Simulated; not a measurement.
## Cm²⁺: atomic calculation

- system: the curium ion Cm²⁺ in the configuration [Rn] 5f8 (high spin).
- method: scalar-relativistic Kohn-Sham, Slater X-alpha with alpha = 0.633, spin-polarised, spherical densities, point nucleus (the in-house radial solver)

### Log
```
1s      1   1.0000       -4734.76400881
2s      1   1.0000        -899.97095841
2p      1   3.0000        -735.27602701
3s      1   1.0000        -230.48683445
3p      1   3.0000        -185.29160700
3d      1   5.0000        -148.81003570
4s      1   1.0000         -60.38371894
4p      1   3.0000         -45.66520730
4d      1   5.0000         -31.81382451
4f      1   7.0000         -17.44617707
5s      1   1.0000         -13.99666425
5p      1   3.0000          -9.34932191
5d      1   5.0000          -4.73089983
5f      1   7.0000          -0.59522418
6s      1   1.0000          -2.42784145
6p      1   3.0000          -1.34122941
1s      2   1.0000       -4734.76411481
2s      2   1.0000        -899.96973528
2p      2   3.0000        -735.27487763
3s      2   1.0000        -230.46383980
3p      2   3.0000        -185.26764094
3d      2   5.0000        -148.79065485
4s      2   1.0000         -60.36636798
4p      2   3.0000         -45.64906081
4d      2   5.0000         -31.79598809
4f      2   7.0000         -17.42127855
5s      2   1.0000         -13.91561926
5p      2   3.0000          -9.24649821
5d      2   5.0000          -4.60841176
5f      2   1.0000          -0.47349712
6s      2   1.0000          -2.30444556
6p      2   3.0000          -1.24632109
Etot -31175.092850167886
Ekin 37451.07160510472
Encl -79648.56417459079
Eh 11482.291136923193
Exc -459.8914176050083
err 8.464390656583145e-09
it 15
```

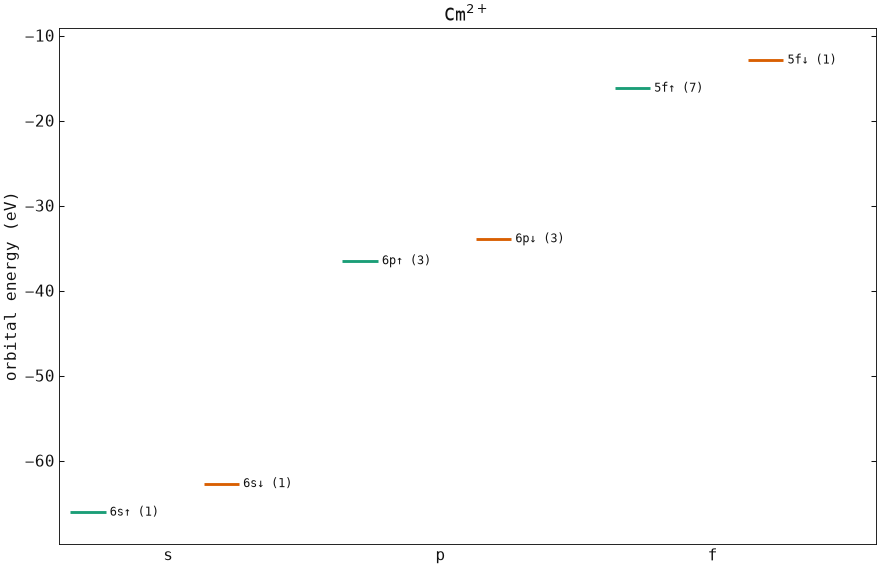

*The outer levels are drawn by angular momentum (occupations in brackets, up spins at the left of each column and down spins at the right).*

The highest occupied level is 5f down at −12.9 eV. From the top down the occupied levels run 5f down (−12.9 eV), 5f up (−16.2 eV), 6p down (−33.9 eV), 6p up (−36.5 eV), 6s down (−62.7 eV), 6s up (−66.1 eV). The largest exchange splitting (down less up) among the shells drawn in both spins is that of 6s, 3.36 eV.

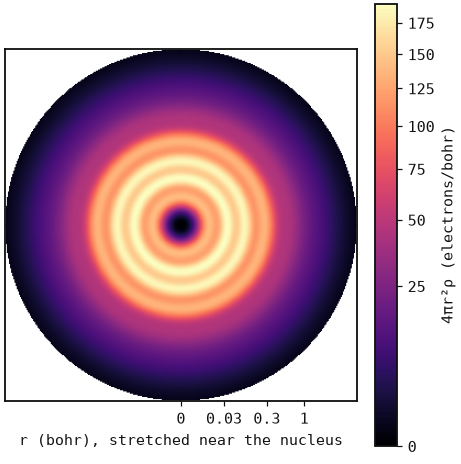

*The radial density 4πr²ρ as a disc about the nucleus, with the radius drawn as r to the power 0.3.*

There are 4 maxima, at r = 0.00783, 0.0397, 0.112 and 0.273 bohr, parted by minima at 0.0161, 0.0701 and 0.197 bohr, inside which lie 1.8, 10.8 and 30.3 electrons. The configuration has 6 principal shells, so not every shell has a maximum of its own.

### Input
```
Z 96
configuration [Rn] 5f8
relativity scalar-relativistic
functional xalpha 0.633
spin polarised
nucleus point
c 137.035999084
```

Energies in input and log are in hartree, lengths in bohr.

### Results in brief

```
                       quantity                      value
                        outcome                  converged
                   total energy        −31175.0929 hartree
                 kinetic energy         37451.0716 hartree
        electron–nucleus energy        −79648.5642 hartree
                 Hartree energy         11482.2911 hartree
    exchange–correlation energy        −459.891418 hartree
radius at density 0.001 e/bohr³                  3.69 bohr
                 SCF iterations                         15
                       hardware  1 CPU thread, shared host
```

Run time: the run behind this needed 0.37 s of wall time on one thread (processor not recorded).
